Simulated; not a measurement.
# Transmission over the surface Brillouin zone: Ag(110) / 1 x (1 Al(110), 1 Ag(110)) / Ag(110)

Electrons pass Ag(110) / 1 x (1 Al(110), 1 Ag(110)) / Ag(110) along the stacking direction (PBE). Each point is one wave vector in the plane, which is kept on the way through; one spin is counted, at 0.01 eV from the Fermi level. The mesh has 26 × 18 points. All parts share one lattice in the plane, so those that would have another are stretched or squeezed there. The atoms stand where they were built, without relaxation.

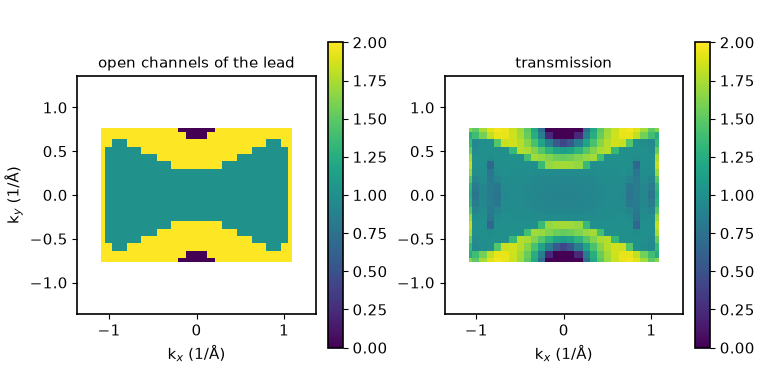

Averaged over the zone the lead offers 1.38 channels a cell and 1.1 pass, 82 %.

Unless a measurement is named, the values are calculated.

Cost of the run (SCF and transmission, PBE, AlAg12, 13 atoms, k-mesh 13×9×2, cutoff 420 eV): 8.2 min of wall time on 4 threads of Arm Neoverse V2, shared host.
